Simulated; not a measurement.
## Electronic structure of C2H8OSi (SMILES CC[SiH2]O) in real space

```yaml
atoms:
  - { symbol: C, position_ang: [-0.8148, 0.8445, -1.4969] }
  - { symbol: C, position_ang: [-0.7096, -0.2847, -0.4672] }
  - { symbol: O, position_ang: [-3.5835, -0.3240, 0.1631] }
  - { symbol: Si, position_ang: [-2.2883, -1.2866, -0.2810] }
  - { symbol: H, position_ang: [-1.6229, 1.5477, -1.2337] }
  - { symbol: H, position_ang: [0.1156, 1.4310, -1.5663] }
  - { symbol: H, position_ang: [-1.0322, 0.4551, -2.5058] }
  - { symbol: H, position_ang: [0.1095, -0.9797, -0.7316] }
  - { symbol: H, position_ang: [-0.4479, 0.1239, 0.5260] }
  - { symbol: H, position_ang: [-2.5791, -1.9806, -1.5806] }
  - { symbol: H, position_ang: [-2.1378, -2.2942, 0.8056] }
  - { symbol: H, position_ang: [-3.9903, 0.1999, -0.5355] }
```

Geometry: r2SCAN-D4/def2-SVP.

Level of theory: isolated molecule in a Gaussian basis; Kohn-Sham density functional theory, functional PBE0.

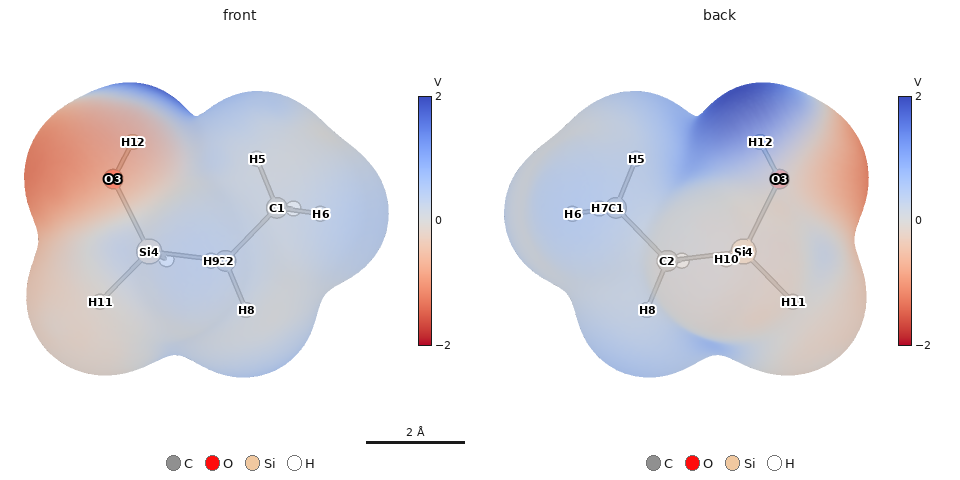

Figure 1. The electrostatic potential painted on the density surface at 0.001 e/bohr³, seen from the front and from behind; the colour scale runs from red (negative) to blue (positive).

Which sites attract a positive test charge, and which a negative one?

Answer. A positive charge is drawn to the negative regions and a negative charge to the positive ones. The most negative region (about −1.2 V) lies over O3, the most positive (about +1.9 V) over H12. O3 is a likely acceptor of a hydrogen bond.

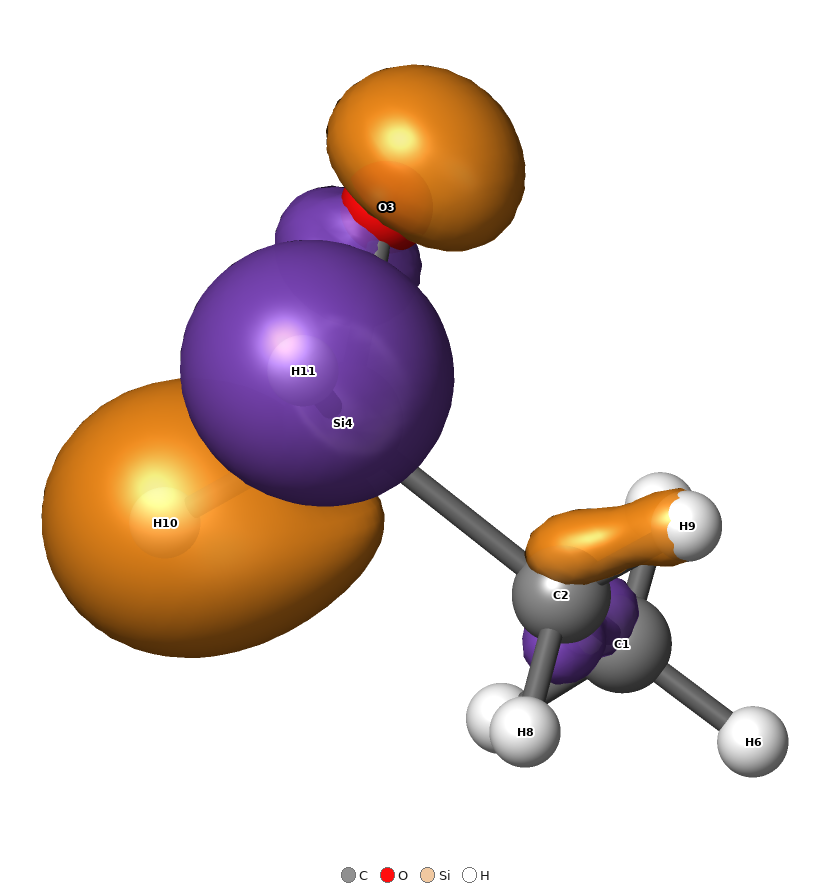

Figure 2. The HOMO−1 at ±0.15 Å⁻³ᐟ² (orange and purple are the two phases), seen at an oblique angle.

What is the character of this orbital?

Answer. It lies mainly on Si4 (about 30 %), H10 (about 25 %), H11 (about 20 %) and O3 (about 20 %). Its energy is −8.98 eV.

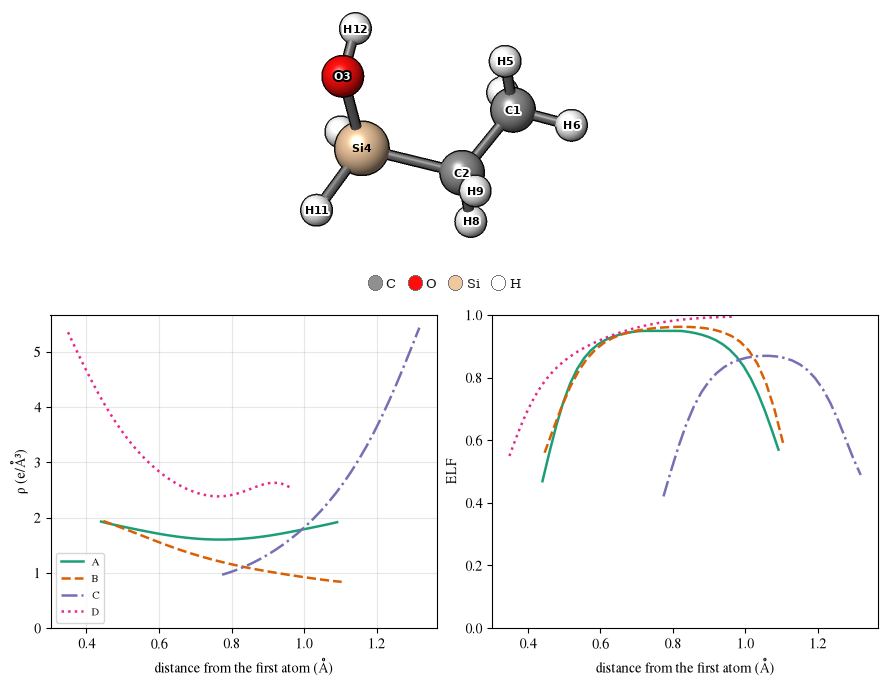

Figure 3. Electron density and electron localisation function along straight lines between neighbouring atoms. The curves leave out the atomic cores. The structure is drawn too.

Which curve belongs to which contact (C–C, C–Si, O–H and Si–O)? The first atom named is at distance zero.

Answer. Curve A: C–C (1.53 Å): ρ at the midpoint is about 1.6 e/Å³; the ELF peaks at about 0.95 between the atoms, as expected for a shared electron pair. Curve B: C–Si (1.88 Å): the density is about 0.98 e/Å³ at the midpoint; the ELF peaks at about 0.95 between the atoms, as expected for a covalent bond. Curve C: Si–O (1.67 Å): ρ is about 1.1 e/Å³ halfway; the ELF peaks at about 0.85 between the atoms (a polar covalent bond). Curve D: O–H (0.96 Å): the density is about 3.7 e/Å³ at the midpoint; the ELF climbs to about 1 towards the hydrogen, as it does in any bond to H; a covalent bond by its length.

Cost: the run behind this (12 atoms in its input) took 20 s of wall time on 2 threads of Intel Xeon at 2.5 GHz (Skylake/Cascade Lake). Launch command: `dft run input.yaml --threads 2 --pin off --max-ram 4350MiB --events-out events.jsonl --progress --plain --runs-dir runs`. The host was shared with other jobs. The program was a development build.
